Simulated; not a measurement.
**C₂H₆FGa (SMILES [CH3][GaH][CH2]F): density, localisation and related maps**

The calculation's input:

```
crystal:
  periodic: [false, false, false]
  atoms:
    - {symbol: C, position_ang: [0.777725, -0.527198, 1.896489]}
    - {symbol: C, position_ang: [-0.774210, -1.470025, -1.015180]}
    - {symbol: F, position_ang: [-0.694098, -0.093043, -1.247940]}
    - {symbol: Ga, position_ang: [0.021391, -1.934328, 0.752940]}
    - {symbol: H, position_ang: [0.690871, 0.461115, 1.432659]}
    - {symbol: H, position_ang: [0.266070, -0.507867, 2.868134]}
    - {symbol: H, position_ang: [1.837597, -0.729584, 2.101424]}
    - {symbol: H, position_ang: [0.013931, -3.450244, 1.177604]}
    - {symbol: H, position_ang: [-0.260532, -1.981341, -1.843588]}
    - {symbol: H, position_ang: [-1.834117, -1.760319, -1.077565]}
basis:
  gaussian:
    orbitals: def2-TZVPD
total_charge: 0
magnetization:
  spin_polarized: false
  initial_magnetization: 0
hamiltonian:
  xc: pbe0
output: {forces: true, orbitals: {seedname: orbitals}}
```

Launched as:

```sh
dft run input.yaml --threads 2 --pin off --max-ram 4350MiB --events-out events.jsonl --progress --plain --runs-dir runs
```

Geometry: PBE0-D3(BJ)/pcseg-1.

The calculation used isolated molecule in a Gaussian basis; Kohn-Sham density functional theory, functional PBE0.

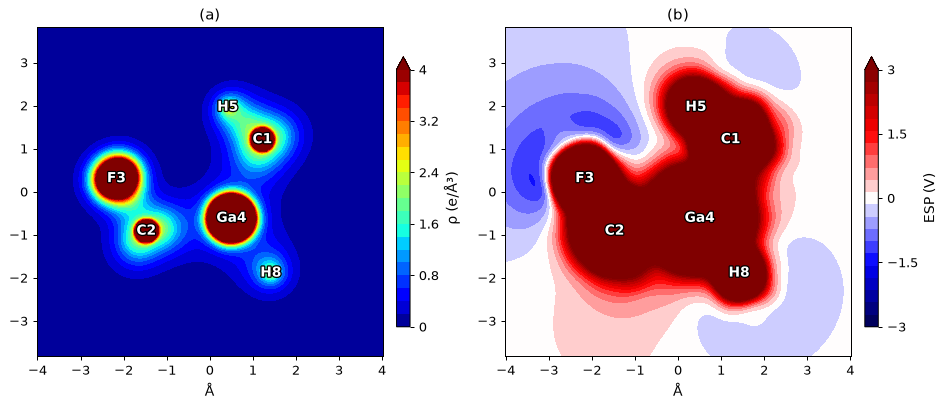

Figure 1. (a) total electron density; (b) electrostatic potential on the plane of atoms C1, Ga4 and C2.

Question: Interpret the plot.

Answer:
- The plane passes through C, F, Ga and H nuclei.
- C–F (1.40 Å): ρ at the midpoint is about 2 e/Å³, with its minimum of 1.5 e/Å³ about 0.5 Å from C.
- C–Ga (1.96 Å): ρ is about 0.79 e/Å³ halfway.
- C–H (1.10 Å): ρ at the midpoint is about 1.9 e/Å³.
- Ga–H (1.57 Å): ρ at the midpoint is about 0.97 e/Å³.
- In this plane, outside the dense part of the molecule, the potential is most negative (−1.3 V) near F3.

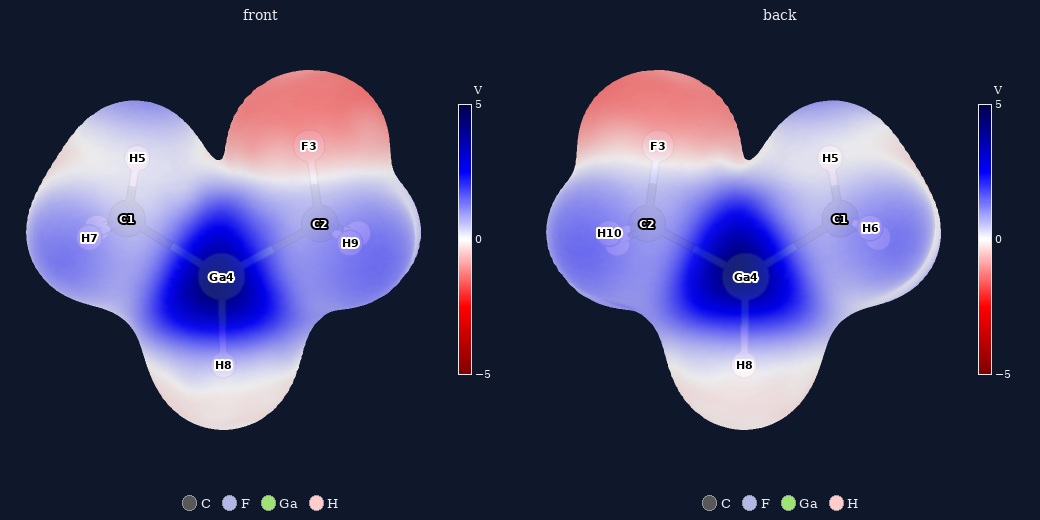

Figure 2. The electrostatic potential painted on the density surface at 0.004 e/bohr³, seen from the front and from behind; the colour scale runs from red (negative) to blue (positive).

Question: Describe the electrostatic potential map.

Answer: The most negative region (about −1.2 V) lies over F3, the most positive (about +4.2 V) over Ga4.

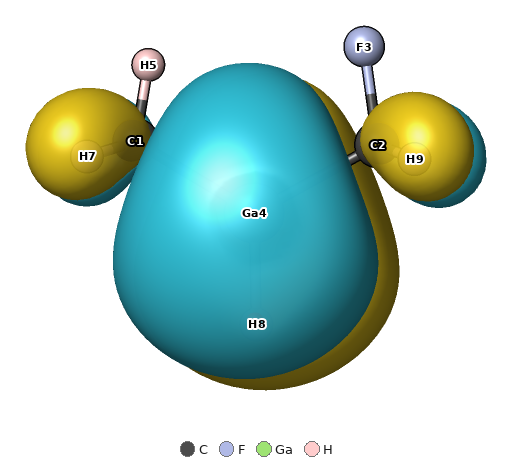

Figure 3. The LUMO at ±0.05 Å⁻³ᐟ² (yellow and cyan are the two phases), seen across its widest extent.

Question: Describe this orbital and give its energy.

Answer: Its weight (Hirshfeld) is mainly on Ga4 (about 75 %) and H8 (about 5 %). Its energy is −1.24 eV.

The run behind this (10 atoms in its input) took 29 s on 2 threads of Intel Xeon at 2.5 GHz (Skylake/Cascade Lake). The host was shared with other jobs. The program was a development build.
